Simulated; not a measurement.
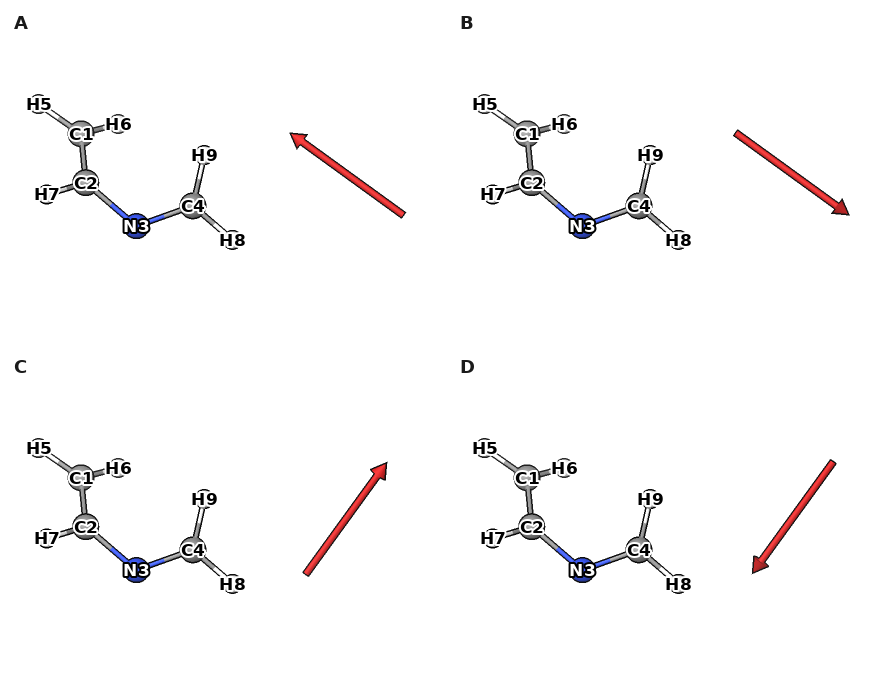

The same molecule four times, each with an arrow. The geometry was computed by an optimisation with PBE0-D4/def2-TZVP. No frequency run is at hand to confirm it as a minimum. Level of theory: RKS PBE0-D4/def2-TZVP.

> Which arrow points along the dipole moment, from the negative to the positive end?

C. The dipole moment is 1.38 D; it points from the side of H7 to the side of H9 (the outermost atoms at the two ends).

Time and hardware: the PBE0-D4/def2-TZVP run behind this (9 atoms in its input) took 28 s (wall time) on 2 threads of Arm Neoverse V1. The host was shared, and the program was a development build.
